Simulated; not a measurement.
Molecular dynamics, with input and output: CH3Cl2FGe (part 1 of 3)

CH3Cl2FGe, computed with RHF/def2-SVP.

It belongs to a series of runs on one base structure; here: dynamics from the start. Figures and captions count atoms from 1; the log counts them from 0 in places.

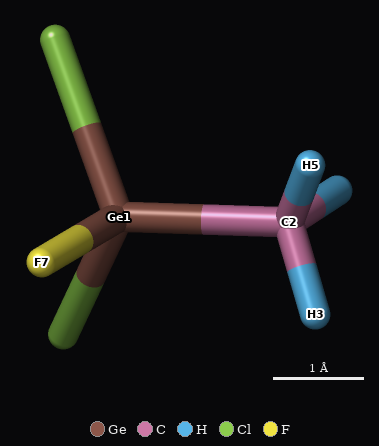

**Figure 1.** The structure as given in the input (stick view, seen at a tilt; atoms are numbered from 1 in the order of the input). Sticks mark near contacts. Bond lengths as drawn: Cl–Ge 2.14 Å, C–Ge 1.92 Å, C–H 1.09 Å and F–Ge 1.71 Å.

Input
```yaml
crystal:
  periodic: [false, false, false]
  atoms:
    - { symbol: Ge, position_ang: [0.024607, -0.049467, 0.046578] }
    - { symbol: C, position_ang: [0.003769, -0.005445, 1.96919] }
    - { symbol: H, position_ang: [-1.022959, -0.092194, 2.323719] }
    - { symbol: H, position_ang: [0.592656, -0.831463, 2.365877] }
    - { symbol: H, position_ang: [0.427261, 0.937266, 2.314802] }
    - { symbol: Cl, position_ang: [1.991223, 0.122964, -0.769542] }
    - { symbol: F, position_ang: [-0.858669, 1.276135, -0.579162] }
    - { symbol: Cl, position_ang: [-0.901287, -1.798396, -0.757962] }
basis:
  gaussian: { orbitals: def2-SVP }
hamiltonian:
  xc: hf
md:
  timestep: 0.5
  n_steps: 150
  ensemble: nvt_nose_hoover
  temperature: 300.0
  initial_velocities: maxwell_boltzmann
  seed: 829360
  nose_hoover: { tau: 300.0, chain_length: 3 }
```

Hardware: 1 thread of AMD EPYC (Zen 5), 32 GiB of memory available, shared host.

Launched with:
```bash
dft run input.yaml --threads 1 --pin off --max-ram 2048MiB --backend cpu --events-out ev --progress --plain --runs-dir out
```

Log
```
Engine: dft, x86_64-unknown-linux-gnu
Functional definition: HF
  exchange = exact_x
  correlation = 0
1136 factors; integrals over basis functions are off by at most 5.4e-4 eV
mean field evaluation 1: about -85247.9341 eV, gradient 3.4e1 eV
mean field evaluation 2: about -85247.9758 eV, gradient 3.4e1 eV
mean field evaluation 4: about -85250.5726 eV, gradient 2.9e0 eV
mean field evaluation 8: about -85250.6032 eV, gradient 1.3e-4 eV
mean field -85250.60320046 eV, -3132.9018826827 hartree, gradient 1.7e-5 eV, S^2 0.000000; 0 other end points of the search recorded, 0 dependent functions left out
the calculation of the forces begins
reference -85250.60320046 eV, -3132.9018826827 hartree; 42, 42 occupied and 69, 69 virtual orbitals, 1136 factors
md step     0: t =     0.00 fs  T =   300.0 K  F+E_penalty+E_count = -85250.60320046 eV  E_kin = 0.232668 eV  conserved = -85250.37053246 eV  (35 SCF iters)
these checks for a lower state are left out or cut short: starts, cluster_reference, orbital_swaps, neighbouring_geometries, increment
1136 factors; integrals over basis functions are off by at most 5.4e-4 eV
mean field evaluation 16: about -85250.6008 eV, gradient 2.9e-3 eV
mean field -85250.60082885 eV, -3132.9017955277 hartree, gradient 3.2e-5 eV, S^2 0.000000; 0 other end points of the search recorded, 0 dependent functions left out
the calculation of the forces begins
reference -85250.60082885 eV, -3132.9017955277 hartree; 42, 42 occupied and 69, 69 virtual orbitals, 1136 factors
md step     1: t =     0.50 fs  T =   297.0 K  F+E_penalty+E_count = -85250.60082885 eV  E_kin = 0.230310 eV  conserved = -85250.37051869 eV  (36 SCF iters)
[... from here on the SCF iterations and repeated set-up lines of each step are left out, up to the last step ...]
md step     2: t =     1.00 fs  T =   288.1 K  F+E_penalty+E_count = -85250.59391858 eV  E_kin = 0.223445 eV  conserved = -85250.37047395 eV  (36 SCF iters)
md step     3: t =     1.50 fs  T =   274.4 K  F+E_penalty+E_count = -85250.58318396 eV  E_kin = 0.212775 eV  conserved = -85250.37040877 eV  (27 SCF iters)
md step     4: t =     2.00 fs  T =   257.0 K  F+E_penalty+E_count = -85250.56966505 eV  E_kin = 0.199330 eV  conserved = -85250.37033572 eV  (27 SCF iters)
md step     5: t =     2.50 fs  T =   237.6 K  F+E_penalty+E_count = -85250.55452868 eV  E_kin = 0.184263 eV  conserved = -85250.37026649 eV  (27 SCF iters)
md step     6: t =     3.00 fs  T =   217.5 K  F+E_penalty+E_count = -85250.53888368 eV  E_kin = 0.168676 eV  conserved = -85250.37020884 eV  (26 SCF iters)
md step     7: t =     3.50 fs  T =   197.9 K  F+E_penalty+E_count = -85250.52365690 eV  E_kin = 0.153493 eV  conserved = -85250.37016555 eV  (26 SCF iters)
md step     8: t =     4.00 fs  T =   179.8 K  F+E_penalty+E_count = -85250.50954815 eV  E_kin = 0.139416 eV  conserved = -85250.37013489 eV  (27 SCF iters)
md step     9: t =     4.50 fs  T =   163.7 K  F+E_penalty+E_count = -85250.49705616 eV  E_kin = 0.126948 eV  conserved = -85250.37011237 eV  (26 SCF iters)
md step    10: t =     5.00 fs  T =   150.2 K  F+E_penalty+E_count = -85250.48654877 eV  E_kin = 0.116461 eV  conserved = -85250.37009301 eV  (27 SCF iters)
md step    11: t =     5.50 fs  T =   139.6 K  F+E_penalty+E_count = -85250.47834050 eV  E_kin = 0.108274 eV  conserved = -85250.37007358 eV  (27 SCF iters)
md step    12: t =     6.00 fs  T =   132.4 K  F+E_penalty+E_count = -85250.47274061 eV  E_kin = 0.102694 eV  conserved = -85250.37005501 eV  (27 SCF iters)
md step    13: t =     6.50 fs  T =   128.9 K  F+E_penalty+E_count = -85250.47004019 eV  E_kin = 0.100008 eV  conserved = -85250.37004228 eV  (27 SCF iters)
md step    14: t =     7.00 fs  T =   129.5 K  F+E_penalty+E_count = -85250.47043128 eV  E_kin = 0.100400 eV  conserved = -85250.37004371 eV  (27 SCF iters)
md step    15: t =     7.50 fs  T =   133.9 K  F+E_penalty+E_count = -85250.47387736 eV  E_kin = 0.103825 eV  conserved = -85250.37006755 eV  (27 SCF iters)
md step    16: t =     8.00 fs  T =   141.7 K  F+E_penalty+E_count = -85250.47998869 eV  E_kin = 0.109890 eV  conserved = -85250.37011744 eV  (27 SCF iters)
md step    17: t =     8.50 fs  T =   151.9 K  F+E_penalty+E_count = -85250.48797008 eV  E_kin = 0.117803 eV  conserved = -85250.37018917 eV  (26 SCF iters)
md step    18: t =     9.00 fs  T =   163.0 K  F+E_penalty+E_count = -85250.49669018 eV  E_kin = 0.126446 eV  conserved = -85250.37027078 eV  (25 SCF iters)
md step    19: t =     9.50 fs  T =   173.5 K  F+E_penalty+E_count = -85250.50487082 eV  E_kin = 0.134556 eV  conserved = -85250.37034569 eV  (26 SCF iters)
md step    20: t =    10.00 fs  T =   181.8 K  F+E_penalty+E_count = -85250.51134209 eV  E_kin = 0.140980 eV  conserved = -85250.37039895 eV  (27 SCF iters)
md step    21: t =    10.50 fs  T =   186.8 K  F+E_penalty+E_count = -85250.51527395 eV  E_kin = 0.144894 eV  conserved = -85250.37042229 eV  (26 SCF iters)
md step    22: t =    11.00 fs  T =   188.2 K  F+E_penalty+E_count = -85250.51630887 eV  E_kin = 0.145943 eV  conserved = -85250.37041537 eV  (27 SCF iters)
md step    23: t =    11.50 fs  T =   186.0 K  F+E_penalty+E_count = -85250.51456639 eV  E_kin = 0.144237 eV  conserved = -85250.37038489 eV  (26 SCF iters)
md step    24: t =    12.00 fs  T =   180.9 K  F+E_penalty+E_count = -85250.51053859 eV  E_kin = 0.140260 eV  conserved = -85250.37034102 eV  (26 SCF iters)
md step    25: t =    12.50 fs  T =   173.7 K  F+E_penalty+E_count = -85250.50492997 eV  E_kin = 0.134706 eV  conserved = -85250.37029375 eV  (36 SCF iters)
md step    26: t =    13.00 fs  T =   165.5 K  F+E_penalty+E_count = -85250.49849874 eV  E_kin = 0.128325 eV  conserved = -85250.37025042 eV  (27 SCF iters)
md step    27: t =    13.50 fs  T =   157.1 K  F+E_penalty+E_count = -85250.49193870 eV  E_kin = 0.121807 eV  conserved = -85250.37021481 eV  (27 SCF iters)
md step    28: t =    14.00 fs  T =   149.2 K  F+E_penalty+E_count = -85250.48581727 eV  E_kin = 0.115720 eV  conserved = -85250.37018774 eV  (27 SCF iters)
md step    29: t =    14.50 fs  T =   142.5 K  F+E_penalty+E_count = -85250.48056516 eV  E_kin = 0.110495 eV  conserved = -85250.37016737 eV  (27 SCF iters)
md step    30: t =    15.00 fs  T =   137.3 K  F+E_penalty+E_count = -85250.47650650 eV  E_kin = 0.106460 eV  conserved = -85250.37015049 eV  (28 SCF iters)
md step    31: t =    15.50 fs  T =   134.0 K  F+E_penalty+E_count = -85250.47391125 eV  E_kin = 0.103888 eV  conserved = -85250.37013382 eV  (27 SCF iters)
md step    32: t =    16.00 fs  T =   132.9 K  F+E_penalty+E_count = -85250.47304843 eV  E_kin = 0.103051 eV  conserved = -85250.37011552 eV  (28 SCF iters)
md step    33: t =    16.50 fs  T =   134.4 K  F+E_penalty+E_count = -85250.47421296 eV  E_kin = 0.104242 eV  conserved = -85250.37009707 eV  (27 SCF iters)
md step    34: t =    17.00 fs  T =   138.9 K  F+E_penalty+E_count = -85250.47769831 eV  E_kin = 0.107748 eV  conserved = -85250.37008441 eV  (28 SCF iters)
md step    35: t =    17.50 fs  T =   146.7 K  F+E_penalty+E_count = -85250.48370077 eV  E_kin = 0.113757 eV  conserved = -85250.37008664 eV  (28 SCF iters)
md step    36: t =    18.00 fs  T =   157.6 K  F+E_penalty+E_count = -85250.49217426 eV  E_kin = 0.122213 eV  conserved = -85250.37011296 eV  (28 SCF iters)
md step    37: t =    18.50 fs  T =   171.1 K  F+E_penalty+E_count = -85250.50268967 eV  E_kin = 0.132685 eV  conserved = -85250.37016749 eV  (28 SCF iters)
md step    38: t =    19.00 fs  T =   186.1 K  F+E_penalty+E_count = -85250.51437418 eV  E_kin = 0.144303 eV  conserved = -85250.37024558 eV  (28 SCF iters)
md step    39: t =    19.50 fs  T =   200.9 K  F+E_penalty+E_count = -85250.52598568 eV  E_kin = 0.155840 eV  conserved = -85250.37033433 eV  (28 SCF iters)
md step    40: t =    20.00 fs  T =   213.9 K  F+E_penalty+E_count = -85250.53611873 eV  E_kin = 0.165906 eV  conserved = -85250.37041598 eV  (28 SCF iters)
md step    41: t =    20.50 fs  T =   223.4 K  F+E_penalty+E_count = -85250.54348073 eV  E_kin = 0.173224 eV  conserved = -85250.37047503 eV  (28 SCF iters)
md step    42: t =    21.00 fs  T =   228.1 K  F+E_penalty+E_count = -85250.54713888 eV  E_kin = 0.176872 eV  conserved = -85250.37050186 eV  (28 SCF iters)
md step    43: t =    21.50 fs  T =   227.5 K  F+E_penalty+E_count = -85250.54666501 eV  E_kin = 0.176420 eV  conserved = -85250.37049641 eV  (28 SCF iters)
md step    44: t =    22.00 fs  T =   221.7 K  F+E_penalty+E_count = -85250.54214365 eV  E_kin = 0.171947 eV  conserved = -85250.37046519 eV  (27 SCF iters)
md step    45: t =    22.50 fs  T =   211.4 K  F+E_penalty+E_count = -85250.53407253 eV  E_kin = 0.163939 eV  conserved = -85250.37041822 eV  (28 SCF iters)
md step    46: t =    23.00 fs  T =   197.5 K  F+E_penalty+E_count = -85250.52320589 eV  E_kin = 0.153141 eV  conserved = -85250.37036512 eV  (27 SCF iters)
md step    47: t =    23.50 fs  T =   181.0 K  F+E_penalty+E_count = -85250.51039690 eV  E_kin = 0.140399 eV  conserved = -85250.37031368 eV  (27 SCF iters)
md step    48: t =    24.00 fs  T =   163.2 K  F+E_penalty+E_count = -85250.49647357 eV  E_kin = 0.126535 eV  conserved = -85250.37026823 eV  (28 SCF iters)
md step    49: t =    24.50 fs  T =   144.8 K  F+E_penalty+E_count = -85250.48216789 eV  E_kin = 0.112280 eV  conserved = -85250.37022979 eV  (27 SCF iters)
md step    50: t =    25.00 fs  T =   126.7 K  F+E_penalty+E_count = -85250.46809988 eV  E_kin = 0.098257 eV  conserved = -85250.37019649 eV  (27 SCF iters)
md step    51: t =    25.50 fs  T =   109.6 K  F+E_penalty+E_count = -85250.45480833 eV  E_kin = 0.085008 eV  conserved = -85250.37016454 eV  (27 SCF iters)
md step    52: t =    26.00 fs  T =    94.2 K  F+E_penalty+E_count = -85250.44281055 eV  E_kin = 0.073053 eV  conserved = -85250.37013028 eV  (36 SCF iters)
md step    53: t =    26.50 fs  T =    81.2 K  F+E_penalty+E_count = -85250.43265922 eV  E_kin = 0.062948 eV  conserved = -85250.37009250 eV  (27 SCF iters)
md step    54: t =    27.00 fs  T =    71.3 K  F+E_penalty+E_count = -85250.42495860 eV  E_kin = 0.055292 eV  conserved = -85250.37005464 eV  (27 SCF iters)
md step    55: t =    27.50 fs  T =    65.3 K  F+E_penalty+E_count = -85250.42030804 eV  E_kin = 0.050678 eV  conserved = -85250.37002506 eV  (26 SCF iters)
md step    56: t =    28.00 fs  T =    63.9 K  F+E_penalty+E_count = -85250.41916973 eV  E_kin = 0.049557 eV  conserved = -85250.37001465 eV  (27 SCF iters)
md step    57: t =    28.50 fs  T =    67.1 K  F+E_penalty+E_count = -85250.42170079 eV  E_kin = 0.052078 eV  conserved = -85250.37003208 eV  (27 SCF iters)
md step    58: t =    29.00 fs  T =    74.7 K  F+E_penalty+E_count = -85250.42762287 eV  E_kin = 0.057961 eV  conserved = -85250.37007846 eV  (27 SCF iters)
md step    59: t =    29.50 fs  T =    85.7 K  F+E_penalty+E_count = -85250.43620287 eV  E_kin = 0.066482 eV  conserved = -85250.37014664 eV  (27 SCF iters)
md step    60: t =    30.00 fs  T =    98.7 K  F+E_penalty+E_count = -85250.44636683 eV  E_kin = 0.076580 eV  conserved = -85250.37022309 eV  (27 SCF iters)
md step    61: t =    30.50 fs  T =   112.3 K  F+E_penalty+E_count = -85250.45690966 eV  E_kin = 0.087065 eV  conserved = -85250.37029350 eV  (27 SCF iters)
md step    62: t =    31.00 fs  T =   124.9 K  F+E_penalty+E_count = -85250.46671879 eV  E_kin = 0.096834 eV  conserved = -85250.37034761 eV  (27 SCF iters)
md step    63: t =    31.50 fs  T =   135.4 K  F+E_penalty+E_count = -85250.47493682 eV  E_kin = 0.105035 eV  conserved = -85250.37038129 eV  (26 SCF iters)
md step    64: t =    32.00 fs  T =   143.3 K  F+E_penalty+E_count = -85250.48103119 eV  E_kin = 0.111133 eV  conserved = -85250.37039530 eV  (25 SCF iters)
md step    65: t =    32.50 fs  T =   148.2 K  F+E_penalty+E_count = -85250.48478521 eV  E_kin = 0.114908 eV  conserved = -85250.37039297 eV  (25 SCF iters)
md step    66: t =    33.00 fs  T =   150.1 K  F+E_penalty+E_count = -85250.48624594 eV  E_kin = 0.116403 eV  conserved = -85250.37037821 eV  (27 SCF iters)
md step    67: t =    33.50 fs  T =   149.4 K  F+E_penalty+E_count = -85250.48565949 eV  E_kin = 0.115860 eV  conserved = -85250.37035476 eV  (27 SCF iters)
md step    68: t =    34.00 fs  T =   146.5 K  F+E_penalty+E_count = -85250.48340722 eV  E_kin = 0.113656 eV  conserved = -85250.37032622 eV  (27 SCF iters)
md step    69: t =    34.50 fs  T =   142.1 K  F+E_penalty+E_count = -85250.47994593 eV  E_kin = 0.110245 eV  conserved = -85250.37029598 eV  (27 SCF iters)
md step    70: t =    35.00 fs  T =   136.8 K  F+E_penalty+E_count = -85250.47575456 eV  E_kin = 0.106103 eV  conserved = -85250.37026619 eV  (27 SCF iters)
md step    71: t =    35.50 fs  T =   131.1 K  F+E_penalty+E_count = -85250.47129757 eV  E_kin = 0.101693 eV  conserved = -85250.37023799 eV  (27 SCF iters)
md step    72: t =    36.00 fs  T =   125.7 K  F+E_penalty+E_count = -85250.46700964 eV  E_kin = 0.097451 eV  conserved = -85250.37021087 eV  (27 SCF iters)
md step    73: t =    36.50 fs  T =   120.9 K  F+E_penalty+E_count = -85250.46330296 eV  E_kin = 0.093789 eV  conserved = -85250.37018438 eV  (27 SCF iters)
md step    74: t =    37.00 fs  T =   117.5 K  F+E_penalty+E_count = -85250.46057730 eV  E_kin = 0.091106 eV  conserved = -85250.37015907 eV  (27 SCF iters)
md step    75: t =    37.50 fs  T =   115.8 K  F+E_penalty+E_count = -85250.45920917 eV  E_kin = 0.089777 eV  conserved = -85250.37013824 eV  (27 SCF iters)
md step    76: t =    38.00 fs  T =   116.2 K  F+E_penalty+E_count = -85250.45949996 eV  E_kin = 0.090096 eV  conserved = -85250.37012806 eV  (27 SCF iters)
md step    77: t =    38.50 fs  T =   118.9 K  F+E_penalty+E_count = -85250.46158688 eV  E_kin = 0.092195 eV  conserved = -85250.37013433 eV  (28 SCF iters)
md step    78: t =    39.00 fs  T =   123.7 K  F+E_penalty+E_count = -85250.46535606 eV  E_kin = 0.095958 eV  conserved = -85250.37015961 eV  (28 SCF iters)
md step    79: t =    39.50 fs  T =   130.2 K  F+E_penalty+E_count = -85250.47040629 eV  E_kin = 0.100988 eV  conserved = -85250.37020082 eV  (35 SCF iters)
md step    80: t =    40.00 fs  T =   137.5 K  F+E_penalty+E_count = -85250.47609667 eV  E_kin = 0.106651 eV  conserved = -85250.37025002 eV  (27 SCF iters)
md step    81: t =    40.50 fs  T =   144.7 K  F+E_penalty+E_count = -85250.48166658 eV  E_kin = 0.112197 eV  conserved = -85250.37029777 eV  (27 SCF iters)
md step    82: t =    41.00 fs  T =   150.7 K  F+E_penalty+E_count = -85250.48637777 eV  E_kin = 0.116894 eV  conserved = -85250.37033703 eV  (26 SCF iters)
md step    83: t =    41.50 fs  T =   154.9 K  F+E_penalty+E_count = -85250.48962192 eV  E_kin = 0.120137 eV  conserved = -85250.37036473 eV  (26 SCF iters)
md step    84: t =    42.00 fs  T =   156.7 K  F+E_penalty+E_count = -85250.49096873 eV  E_kin = 0.121495 eV  conserved = -85250.37038105 eV  (26 SCF iters)
md step    85: t =    42.50 fs  T =   155.6 K  F+E_penalty+E_count = -85250.49016807 eV  E_kin = 0.120716 eV  conserved = -85250.37038677 eV  (26 SCF iters)
md step    86: t =    43.00 fs  T =   151.8 K  F+E_penalty+E_count = -85250.48714081 eV  E_kin = 0.117721 eV  conserved = -85250.37038165 eV  (27 SCF iters)
md step    87: t =    43.50 fs  T =   145.2 K  F+E_penalty+E_count = -85250.48198073 eV  E_kin = 0.112604 eV  conserved = -85250.37036500 eV  (27 SCF iters)
md step    88: t =    44.00 fs  T =   136.2 K  F+E_penalty+E_count = -85250.47496240 eV  E_kin = 0.105640 eV  conserved = -85250.37033709 eV  (27 SCF iters)
md step    89: t =    44.50 fs  T =   125.4 K  F+E_penalty+E_count = -85250.46653517 eV  E_kin = 0.097274 eV  conserved = -85250.37030020 eV  (27 SCF iters)
md step    90: t =    45.00 fs  T =   113.6 K  F+E_penalty+E_count = -85250.45728765 eV  E_kin = 0.088090 eV  conserved = -85250.37025837 eV  (27 SCF iters)
```

The run behind this (8 atoms in its input) took 3.6 min on one thread of AMD EPYC 9R45 (Zen 5). The machine was shared, so the time is rough. The program was a development build.
